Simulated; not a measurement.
## Electronic structure of CH4FNSi (SMILES C=N[SiH2]F) in real space

```xyz
8

C    -0.9706   -0.7115   -1.8358
F     1.8759    0.3811   -0.8740
N    -0.7126    0.5201   -1.9311
Si    0.7284    1.3705   -1.4921
H    -1.9486   -1.0929   -2.1652
H    -0.2704   -1.4647   -1.4347
H     1.2810    1.9934   -2.7187
H     0.3728    2.3595   -0.4465
```

Geometry: PBE0-D3(BJ)/pcseg-1.

Computed with an electronic-structure code, isolated molecule in a Gaussian basis; Kohn-Sham density functional theory, functional PBE0.

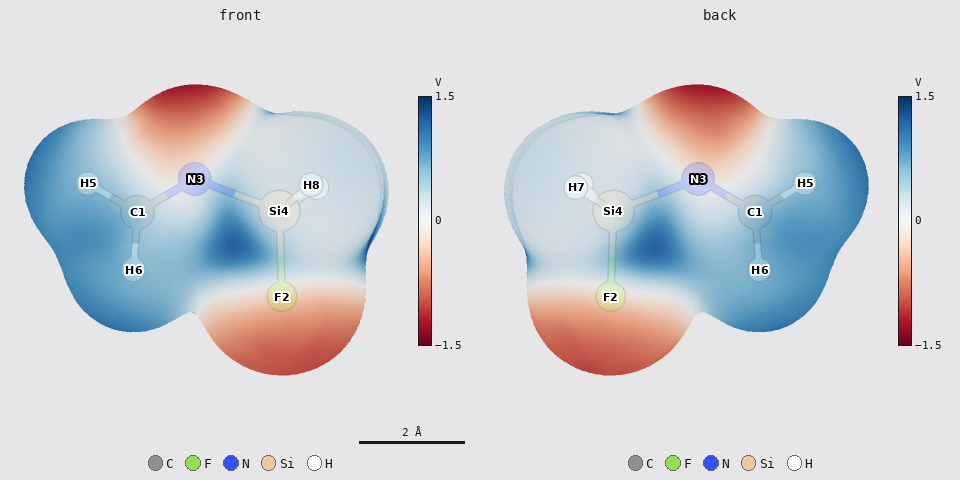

Figure 1. The electrostatic potential painted on the density surface at 0.002 e/bohr³, seen from the front and from behind; red is negative and blue positive.

### Which sites attract a positive test charge, and which a negative one?

A positive charge is drawn to the negative regions and a negative charge to the positive ones. The most negative region (about −1.2 V) lies over N3, the most positive (about +1.4 V) over Si4. N3 is a likely acceptor of a hydrogen bond.

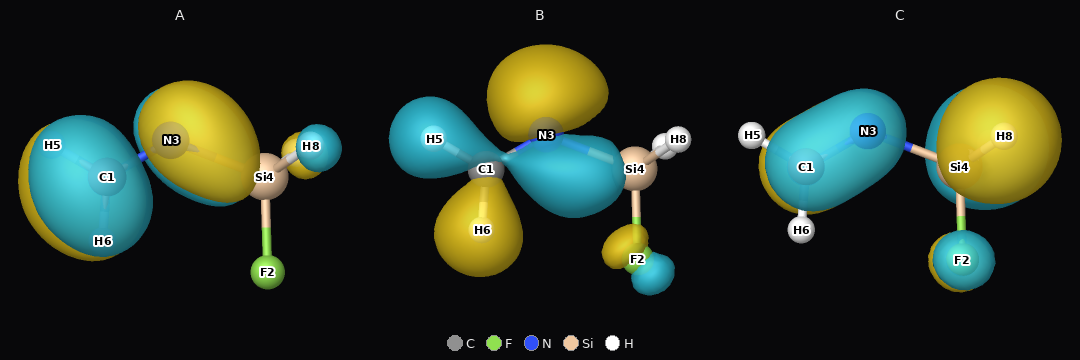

Figure 2. Three frontier orbitals at ±0.1 Å⁻³ᐟ² (yellow and cyan are the two phases), in no order.

### Order the three orbitals by energy and name them.

C is the HOMO−1 (−9.29 eV). By Hirshfeld shares it lies mainly on Si4 (about 25 %), H8 (about 20 %), H7 (about 20 %), N3 (about 15 %) and C1 (about 15 %). B is the HOMO (−7.58 eV). Its weight (Hirshfeld) is mainly on N3 (about 55 %), C1 (about 15 %), Si4 (about 10 %), H6 (about 10 %) and H5 (about 5 %). A is the LUMO (−1.32 eV). It lies mainly on C1 (about 45 %), N3 (about 30 %), Si4 (about 10 %), H5 (about 5 %) and H6 (about 5 %); π-antibonding (π*) across C1–N3.

### What is the HOMO–LUMO gap?

6.26 eV between the orbital energies.

Run time: the run behind this (8 atoms in its input) took 16 s of wall time on 2 threads of Intel Xeon at 2.5 GHz (Skylake/Cascade Lake). The command was `dft run input.yaml --threads 2 --pin off --max-ram 4350MiB --events-out events.jsonl --progress --plain --runs-dir runs`. The host was shared, and the program was a development build.
